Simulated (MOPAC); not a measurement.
CH$_{5}$BOSi: frequency calculation (part 1 of 2)

- system: CH$_{5}$BOSi
- method: PM6-D3, closed shell, dispersion D3 (MOPAC 23.2.5)

The geometry was optimised with PM6-D3.

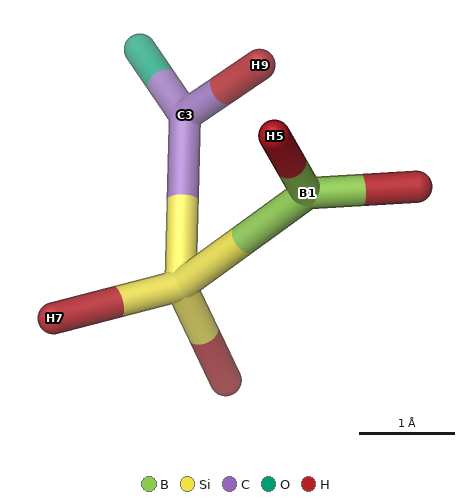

Figure 1. The input geometry (stick view, seen at a tilt; atoms are numbered from 1 in the order of the input). Bond lengths as drawn: B–H 1.19 Å, B–Si 2.02 Å, C–H 1.18 Å, C–O 1.21 Å, C–Si 1.92 Å and H–Si 1.48 Å.

Input (input.mop)
```
PM6-D3 FORCE AUX(PRECISION=6) THREADS=1


B -0.856629 1 0.641584 1 -0.992951 1
Si 0.938454 1 -0.205146 1 -0.599192 1
C -0.120362 1 -0.585727 1 0.962610 1
O -0.072820 1 -1.131878 1 2.035972 1
H -1.106593 1 1.749600 1 -0.645627 1
H -1.736587 1 0.019653 1 -1.492548 1
H 2.102062 1 0.653511 1 -0.281691 1
H 1.339298 1 -1.441034 1 -1.309036 1
H -1.155020 1 -0.077201 1 0.697173 1
```

Hardware: 1 thread of Arm Neoverse N1, 54 GiB of memory available, shared host.

Launch command:
```bash
mopac input.mop
```

Log
```
MOPAC v23.2.5
PM6-D3 CALCULATION RESULTS

 *  PM6-D3     - CORRECT DISPERSION USING D3 METHOD
 *  FORCE      - FORCE CALCULATION SPECIFIED
 *  THREADS=1  - MULTI-THREADING NOT USED
 *  AUX        - OUTPUT AUXILIARY INFORMATION
PM6-D3 FORCE AUX(PRECISION=6) THREADS=1

   ATOM   CHEMICAL          X               Y               Z
  NUMBER   SYMBOL      (ANGSTROMS)     (ANGSTROMS)     (ANGSTROMS)

     1       B         -0.85662900  *   0.64158400  *  -0.99295100  *
     2      Si          0.93845400  *  -0.20514600  *  -0.59919200  *
     3       C         -0.12036200  *  -0.58572700  *   0.96261000  *
     4       O         -0.07282000  *  -1.13187800  *   2.03597200  *
     5       H         -1.10659300  *   1.74960000  *  -0.64562700  *
     6       H         -1.73658700  *   0.01965300  *  -1.49254800  *
     7       H          2.10206200  *   0.65351100  *  -0.28169100  *
     8       H          1.33929800  *  -1.44103400  *  -1.30903600  *
     9       H         -1.15502000  *  -0.07720100  *   0.69717300  *

          CARTESIAN COORDINATES

    NO.       ATOM           X           Y           Z

     1         B         -0.8566      0.6416     -0.9930
     2        Si          0.9385     -0.2051     -0.5992
     3         C         -0.1204     -0.5857      0.9626
     4         O         -0.0728     -1.1319      2.0360
     5         H         -1.1066      1.7496     -0.6456
     6         H         -1.7366      0.0197     -1.4925
     7         H          2.1021      0.6535     -0.2817
     8         H          1.3393     -1.4410     -1.3090
     9         H         -1.1550     -0.0772      0.6972

           Empirical Formula: C H5 O B Si  =     9 atoms

      MOLECULAR POINT GROUP   :   Cs

      RHF CALCULATION, NO. OF DOUBLY OCCUPIED LEVELS = 11

          HEAT OF FORMATION =      48.024451 KCALS/MOLE

          CARTESIAN COORDINATE DERIVATIVES

   NUMBER  ATOM         X            Y            Z

     1       B     -0.018952    -0.007054     0.026948
     2      Si      0.012505     0.010957     0.011472
     3       C     -0.000831     0.052040    -0.048128
     4       O     -0.012140    -0.071309     0.025954
     5       H      0.001755     0.002156     0.011925
     6       H      0.018072     0.006032    -0.035835
     7       H      0.006322    -0.003806    -0.008475
     8       H     -0.004765     0.005224     0.001790
     9       H     -0.001965     0.005760     0.014349

 DIPOLE           X         Y         Z       TOTAL
 POINT-CHG.    -0.018    -3.601    -0.004     3.601
 HYBRID        -0.303     0.838     0.000     0.891
 SUM           -0.322    -2.763    -0.004     2.782

          GRADIENT NORM =   0.12122

          MOLECULAR WEIGHT =   71.95

          ROTATIONAL CONSTANTS IN CM(-1)

          A =    0.33619891   B =    0.13361740   C =    0.10149455

           PRINCIPAL MOMENTS OF INERTIA IN UNITS OF 10**(-40)*GRAM-CM**2

          A =       83.2625   B =      209.4993   C =      275.8055

          ORIENTATION OF MOLECULE IN FORCE CALCULATION

    NO.       ATOM         X         Y         Z

     1          B      -1.5640   -0.9883   -0.0004
     2         Si       0.4594   -0.9883   -0.0004
     3          C      -0.0167    0.8768   -0.0004
     4          O       0.4629    1.9825    0.0016
     5          H      -2.1819   -0.9393   -1.0137
     6          H      -2.1817   -0.9378    1.0129
     7          H       1.1942   -1.3706   -1.2276
     8          H       1.1940   -1.3705    1.2268
     9          H      -1.1991    0.8363   -0.0018

    FIRST DERIVATIVES WILL BE USED IN THE CALCULATION OF SECOND DERIVATIVES

          ESTIMATED TIME TO COMPLETE CALCULATION =        0.63 SECONDS

    FOR POINT-GROUP Cs   THERE ARE   2 UNIQUE SYMMETRY FUNCTIONS.

 STEP:   1 TIME =     0.01 SECS, INTEGRAL =      0.01 TIME LEFT: 172799.98
 STEP:   2 TIME =     0.01 SECS, INTEGRAL =      0.02 TIME LEFT: 172799.97
 STEP:   3 TIME =     0.01 SECS, INTEGRAL =      0.02 TIME LEFT: 172799.96
 STEP:   4 TIME =     0.01 SECS, INTEGRAL =      0.03 TIME LEFT: 172799.96
 STEP:   5 TIME =     0.01 SECS, INTEGRAL =      0.04 TIME LEFT: 172799.95
 STEP:   6 TIME =     0.01 SECS, INTEGRAL =      0.05 TIME LEFT: 172799.94
 STEP:   7 TIME =     0.01 SECS, INTEGRAL =      0.05 TIME LEFT: 172799.93
 STEP:   8 TIME =     0.01 SECS, INTEGRAL =      0.06 TIME LEFT: 172799.93
 STEP:   9 TIME =     0.01 SECS, INTEGRAL =      0.07 TIME LEFT: 172799.92
 STEP:  10 TIME =     0.01 SECS, INTEGRAL =      0.08 TIME LEFT: 172799.91
 STEP:  11 TIME =     0.01 SECS, INTEGRAL =      0.09 TIME LEFT: 172799.90
 STEP:  12 TIME =     0.01 SECS, INTEGRAL =      0.09 TIME LEFT: 172799.89
 STEP:  13 TIME =     0.01 SECS, INTEGRAL =      0.10 TIME LEFT: 172799.89
 STEP:  14 TIME =     0.00 SECS, INTEGRAL =      0.11 TIME LEFT: 172799.88
 STEP:  15 TIME =     0.00 SECS, INTEGRAL =      0.11 TIME LEFT: 172799.88
 STEP:  16                       INTEGRAL =      0.11 TIME LEFT: 172799.88
 STEP:  17                       INTEGRAL =      0.11 TIME LEFT: 172799.88
 STEP:  18                       INTEGRAL =      0.11 TIME LEFT: 172799.88
 STEP:  19 TIME =     0.00 SECS, INTEGRAL =      0.11 TIME LEFT: 172799.88
 STEP:  20 TIME =     0.01 SECS, INTEGRAL =      0.12 TIME LEFT: 172799.87
 STEP:  21 TIME =     0.01 SECS, INTEGRAL =      0.13 TIME LEFT: 172799.86
 STEP:  22                       INTEGRAL =      0.13 TIME LEFT: 172799.86
 STEP:  23                       INTEGRAL =      0.13 TIME LEFT: 172799.86
 STEP:  24                       INTEGRAL =      0.13 TIME LEFT: 172799.86
 STEP:  25 TIME =     0.01 SECS, INTEGRAL =      0.14 TIME LEFT: 172799.85
 STEP:  26 TIME =     0.01 SECS, INTEGRAL =      0.14 TIME LEFT: 172799.84
 STEP:  27 TIME =     0.01 SECS, INTEGRAL =      0.15 TIME LEFT: 172799.84

(To convert to Hartree/Bohr^2, multiply by (10^(-21) x N x a0^2)/(4.184 x 627.51) =  0.0642)

           FORCE MATRIX IN MILLIDYNES/ANGSTROM

                  B  1      Si  2       C  3       O  4       H  5       H  6
 ------------------------------------------------------------------------------
     B    1   8.228940
    Si    2   1.698641   7.189621
     C    3   0.896743   2.346314  14.742224
     O    4   0.262616   0.694192  12.183796  13.604872
     H    5   4.364734   0.222938   0.103739   0.036216   4.536859
     H    6   4.365500   0.222731   0.103927   0.036175   0.267170   4.536859
     H    7   0.138199   2.518322   0.166329   0.043124   0.022938   0.042788
     H    8   0.138290   2.518804   0.168158   0.043262   0.042952   0.022942
     H    9   0.630005   0.457786   2.197062   1.325270   0.089890   0.089912

                  H  7       H  8       H  9
 ------------------------------------------
     H    7   2.544810
     H    8   0.182974   2.544810
     H    9   0.058424   0.058491   2.889413

          HEAT OF FORMATION =      48.024451 KCALS/MOLE

          ZERO POINT ENERGY      32.585 KCAL/MOL

         NOTE: SYSTEM IS NOT A GROUND STATE, THEREFORE ZERO POINT
         ENERGY IS NOT MEANINGFULL. ZERO POINT ENERGY PRINTED
         DOES NOT INCLUDE THE  1 IMAGINARY FREQUENCIES

           NORMAL COORDINATE ANALYSIS (Total motion = 1 Angstrom)

   Root No.       1         2         3         4         5         6         7         8

                 1 A'      1 A"      2 A'      2 A"      3 A"      4 A"      3 A'      4 A'

                -279.4      92.0     317.9     341.5     375.1     494.2     551.2     609.8

           1    0.0320    0.0000   -0.0334   -0.0000    0.0000    0.0000   -0.0521    0.1790
           2    0.1718    0.0000   -0.0626    0.0000    0.0000    0.0000    0.0009   -0.0017
           3    0.0001   -0.0317    0.0000    0.0002   -0.0144   -0.0085    0.0000    0.0000
           4    0.0198    0.0000   -0.0285   -0.0000    0.0000    0.0000   -0.0039   -0.0824
           5   -0.0388    0.0000   -0.0162   -0.0000    0.0000    0.0000    0.0532    0.0307
           6   -0.0000   -0.0009   -0.0000    0.0144    0.0013   -0.0161    0.0000    0.0000
           7    0.0546   -0.0000    0.1433   -0.0000   -0.0000   -0.0000    0.0499    0.0188
           8   -0.0562   -0.0001    0.0210   -0.0000   -0.0000   -0.0000   -0.0578   -0.0225
           9   -0.0000    0.0933    0.0000    0.0285    0.0294    0.0311   -0.0000   -0.0000
          10   -0.1025    0.0000   -0.0299    0.0000    0.0000    0.0000    0.0050    0.0044
          11   -0.0025    0.0000    0.0909    0.0000    0.0000    0.0000   -0.0532   -0.0249
          12    0.0000   -0.0654    0.0000   -0.0161   -0.0173   -0.0021   -0.0000   -0.0000
          13    0.0275    0.0243   -0.0392    0.1400   -0.1273    0.0005   -0.0607    0.1695
          14    0.1296    0.1792   -0.1255   -0.1022   -0.1098   -0.2490   -0.0863   -0.0756
          15   -0.0014   -0.0382    0.0012   -0.0926    0.0608   -0.0205    0.0010    0.0006
          16    0.0275   -0.0243   -0.0391   -0.1399    0.1273   -0.0005   -0.0607    0.1694
          17    0.1295   -0.1791   -0.1255    0.1023    0.1097    0.2491   -0.0863   -0.0756
          18    0.0016   -0.0385   -0.0012   -0.0925    0.0610   -0.0202   -0.0010   -0.0007
          19    0.0277    0.0448   -0.0581   -0.1852    0.1190    0.0286    0.0555   -0.1184
          20   -0.0234    0.0260   -0.0866    0.1191    0.2178   -0.1345    0.1881    0.0208
          21    0.0006    0.0189    0.0036   -0.1365    0.0028    0.0451   -0.0068   -0.0100
          22    0.0278   -0.0448   -0.0580    0.1853   -0.1190   -0.0286    0.0556   -0.1184
          23   -0.0234   -0.0260   -0.0867   -0.1190   -0.2178    0.1344    0.1880    0.0208
          24   -0.0008    0.0189   -0.0039   -0.1366    0.0025    0.0452    0.0070    0.0100
          25   -0.0301   -0.0001    0.1124    0.0000    0.0000   -0.0000    0.0040   -0.0188
          26   -0.2615   -0.0002   -0.1457    0.0000    0.0000   -0.0001   -0.1613   -0.0635
          27   -0.0001    0.3289   -0.0000   -0.0296   -0.0836    0.1531   -0.0001   -0.0001

   Root No.       9        10        11        12        13        14        15        16

                 5 A"      5 A'      6 A"      6 A'      7 A'      8 A'      9 A'     10 A'

                 625.8     685.3     776.4     819.7     885.5    1027.3    1203.0    1806.9

           1   -0.0000    0.0107    0.0000   -0.0006    0.0038   -0.0646    0.0033    0.0013
           2   -0.0000   -0.0104    0.0000   -0.0649   -0.0143    0.0050    0.0263   -0.0120
           3    0.0582   -0.0000   -0.0284   -0.0000   -0.0000   -0.0000    0.0000    0.0001
           4   -0.0000   -0.0230   -0.0000    0.0010   -0.0252    0.0021   -0.0009    0.0012
           5    0.0000   -0.0491   -0.0000    0.0157    0.0149    0.0052    0.0029   -0.0096
           6   -0.0159   -0.0000    0.0239    0.0000    0.0000    0.0000   -0.0000    0.0000
           7    0.0000    0.0033    0.0000    0.0273    0.0062    0.0028    0.0485    0.1391
           8    0.0000    0.0221    0.0000   -0.0296   -0.0049   -0.0039   -0.0627    0.3524
           9   -0.0274    0.0000   -0.0893   -0.0000    0.0000   -0.0000   -0.0000    0.0002
          10    0.0000    0.0056   -0.0000   -0.0187   -0.0026   -0.0026   -0.0420   -0.1109
          11   -0.0000    0.0285   -0.0000   -0.0058   -0.0042   -0.0038   -0.0051   -0.2507
          12    0.0064    0.0000    0.0217   -0.0000    0.0000   -0.0000   -0.0000   -0.0003
          13    0.1979    0.0490   -0.0801    0.0196    0.0196    0.3388   -0.0191   -0.0039
          14   -0.0137    0.0490   -0.0357    0.3169    0.0672   -0.0271   -0.0883    0.0202
          15   -0.0669   -0.0196    0.0204    0.0045   -0.0062   -0.2434    0.0116    0.0099
          16   -0.1979    0.0490    0.0801    0.0196    0.0196    0.3387   -0.0191   -0.0039
          17    0.0138    0.0489    0.0356    0.3169    0.0672   -0.0274   -0.0882    0.0203
          18   -0.0669    0.0197    0.0205   -0.0041    0.0063    0.2435   -0.0117   -0.0097
          19    0.1645    0.1490   -0.0528   -0.0703    0.2928   -0.0197    0.0149    0.0248
          20    0.0994    0.3127    0.1093    0.0180   -0.1322   -0.0256    0.0117   -0.0098
          21    0.0508   -0.0164   -0.0419   -0.0385    0.2328   -0.0126    0.0094   -0.0562
          22   -0.1645    0.1489    0.0528   -0.0703    0.2928   -0.0197    0.0149    0.0248
          23   -0.0995    0.3127   -0.1092    0.0179   -0.1319   -0.0256    0.0117   -0.0097
          24    0.0507    0.0168   -0.0420    0.0384   -0.2329    0.0126   -0.0094    0.0562
          25   -0.0000    0.0045   -0.0001    0.0499    0.0042    0.0034    0.0877    0.0140
          26   -0.0000    0.0417   -0.0002    0.0337   -0.0081    0.0143    0.6182    0.1546
          27    0.0758    0.0000    0.3999    0.0000   -0.0000    0.0000    0.0004    0.0001

   Root No.      17        18        19        20        21

                11 A'      7 A"     12 A'     13 A'      8 A"

                2086.0    2110.5    2232.5    2831.7    2921.7

           1   -0.0026    0.0000    0.0035   -0.0448    0.0000
           2   -0.0000   -0.0000    0.0163    0.0035    0.0000
           3   -0.0000    0.0003    0.0000   -0.0000   -0.0725
           4    0.0171    0.0000   -0.0034    0.0000   -0.0000
           5   -0.0099    0.0000    0.0011    0.0001   -0.0000
           6   -0.0000   -0.0285   -0.0000   -0.0000   -0.0002
           7    0.0028   -0.0000   -0.0518   -0.0001    0.0000
           8    0.0076    0.0000    0.0066   -0.0005    0.0000
           9    0.0000   -0.0001   -0.0000    0.0000   -0.0000
          10   -0.0015   -0.0000   -0.0104    0.0001    0.0000
          11   -0.0039    0.0000   -0.0117    0.0002   -0.0000
          12    0.0000   -0.0001   -0.0000    0.0000   -0.0000
          13    0.0038    0.0007    0.0029    0.2430    0.2458
          14   -0.0019   -0.0003   -0.0196   -0.0171   -0.0183
          15   -0.0066   -0.0008    0.0023    0.4042    0.3918
          16    0.0038   -0.0007    0.0029    0.2431   -0.2460
          17   -0.0019    0.0002   -0.0196   -0.0166    0.0178
          18    0.0066   -0.0008   -0.0022   -0.4042    0.3917
          19   -0.2276   -0.2406    0.0004   -0.0014   -0.0008
          20    0.1241    0.1289    0.0145    0.0001   -0.0001
          21    0.3915    0.3987    0.0096    0.0020    0.0000
          22   -0.2274    0.2405    0.0004   -0.0014    0.0008
          23    0.1245   -0.1293    0.0145    0.0001    0.0001
          24   -0.3915    0.3986   -0.0096   -0.0020    0.0000
          25   -0.0104   -0.0000    0.8326   -0.0039    0.0000
          26    0.0024   -0.0000   -0.0888   -0.0039    0.0000
          27    0.0000   -0.0025    0.0001    0.0000    0.0000

           MASS-WEIGHTED COORDINATE ANALYSIS (NORMAL COORDINATES)

   Root No.       1         2         3         4         5         6         7         8

                 1 A'      1 A"      2 A'      2 A"      3 A"      4 A"      3 A'      4 A'

                -279.4      92.0     317.9     341.5     375.1     494.2     551.2     609.8
```

Cost: the MOPAC run behind this (9 atoms in its input) took 0.2 s of wall time on one thread of Arm Neoverse N1. The machine was shared with other jobs, which can slow a run.
